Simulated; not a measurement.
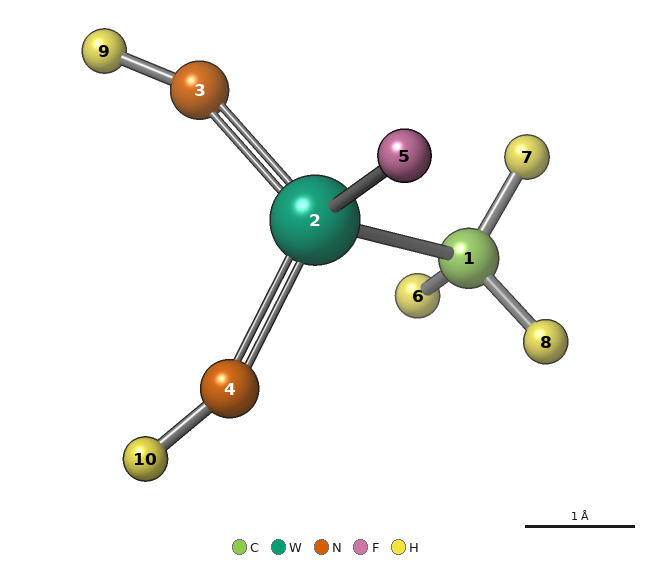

Orthographic view. Distant atoms are faded towards the background colour. Charge 0, singlet. The computed structure is the end point of a PBE0-D4/def2-TZVP optimisation.

Give the geometry as a Z-matrix, atoms in numerical order, with these reference atoms: 2 to 1; 3 to 2, 1; 4 to 2, 3, 1; 5 to 2, 4, 3; 6 to 1, 2, 4; 7 to 1, 6, 2; 8 to 1, 6, 7; 9 to 3, 2, 4; 10 to 4, 2, 3.

```
C  
W    1   2.114
N    2   1.744   1   103.1
N    2   1.744   3   112.0   1  -110.3
F    2   1.879   4   112.9   3   128.9
H    1   1.091   2   112.2   4    58.4
H    1   1.094   6   108.4   2  -120.5
H    1   1.094   6   108.4   7  -119.1
H    3   1.008   2   155.6   4     6.6
H    4   1.008   2   155.7   3    -6.6
```

The PBE0-D4/def2-TZVP relaxation behind this (10 atoms in its input) needed 29 s of wall time on 4 threads of Arm Neoverse V1. The host was shared with other jobs. The program was a development build.
